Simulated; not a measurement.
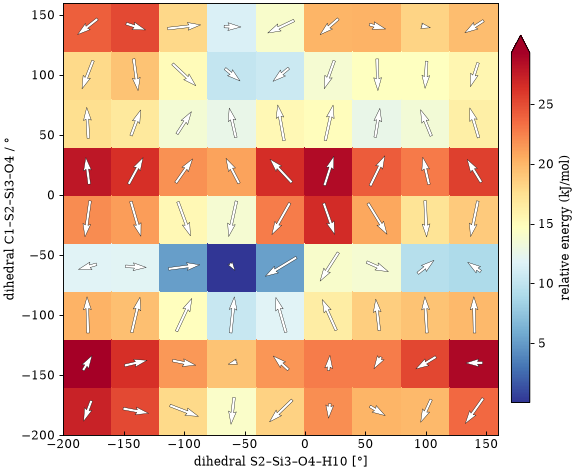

Energy landscape of CH₆OSSi, SMILES CS[SiH2]O. First axis: dihedral S2–Si3–O4–H10. Second axis: dihedral C1–S2–Si3–O4. Nothing is relaxed (all other coordinates rigid). The grid has 9 × 9 points. Energies are in kJ/mol, from the relaxed molecule at the same level. These are results of an electronic-structure code, RKS r2SCAN0-D4/def2-SVP, not measurements.

The picture shows one coloured cell a grid point, arrows along the force (downhill), their lengths compressed, one colour for all values above the top of the scale. 

Summarise what can be read from the map.

Answer. The lowest grid point is at dihedral S2–Si3–O4–H10 = −60°, dihedral C1–S2–Si3–O4 = −60°, 0.0 kJ/mol from the relaxed molecule at the same level. Some other grid points that lie below all their computed neighbours, which need not make them true minima: dihedral S2–Si3–O4–H10 = 140°, dihedral C1–S2–Si3–O4 = −60° (8.9 kJ/mol higher); dihedral S2–Si3–O4–H10 = −60°, dihedral C1–S2–Si3–O4 = 100° (10.1 kJ/mol higher); dihedral S2–Si3–O4–H10 = 60°, dihedral C1–S2–Si3–O4 = 60° (12.6 kJ/mol higher). The highest grid point, dihedral S2–Si3–O4–H10 = −180°, dihedral C1–S2–Si3–O4 = −140°, lies 29.3 kJ/mol above the lowest.

The input of one point:

```yaml
crystal:
  periodic: [false, false, false]
  atoms:
    - { symbol: C, position_ang: [-1.331577, 0.240575, -1.01453] }
    - { symbol: S, position_ang: [-0.810154, -1.18684, -0.007639] }
    - { symbol: Si, position_ang: [0.745253, -0.259954, 1.110668] }
    - { symbol: O, position_ang: [1.95059, 0.33541, 0.141566] }
    - { symbol: H, position_ang: [-0.473093, 0.707139, -1.506509] }
    - { symbol: H, position_ang: [-1.855295, 0.981523, -0.402549] }
    - { symbol: H, position_ang: [-2.016408, -0.137418, -1.778272] }
    - { symbol: H, position_ang: [1.216496, -1.326276, 2.030791] }
    - { symbol: H, position_ang: [0.2501, 0.925002, 1.845959] }
    - { symbol: H, position_ang: [2.409675, -0.296056, -0.413255] }
basis:
  gaussian: { orbitals: def2-SVP }
hamiltonian:
  xc: { name: r2SCAN0 }
  dispersion: d4
output:
  forces: true
```

The whole map (81 points run) took 14 min on 1 thread of Arm Neoverse V1, with other jobs on the host.
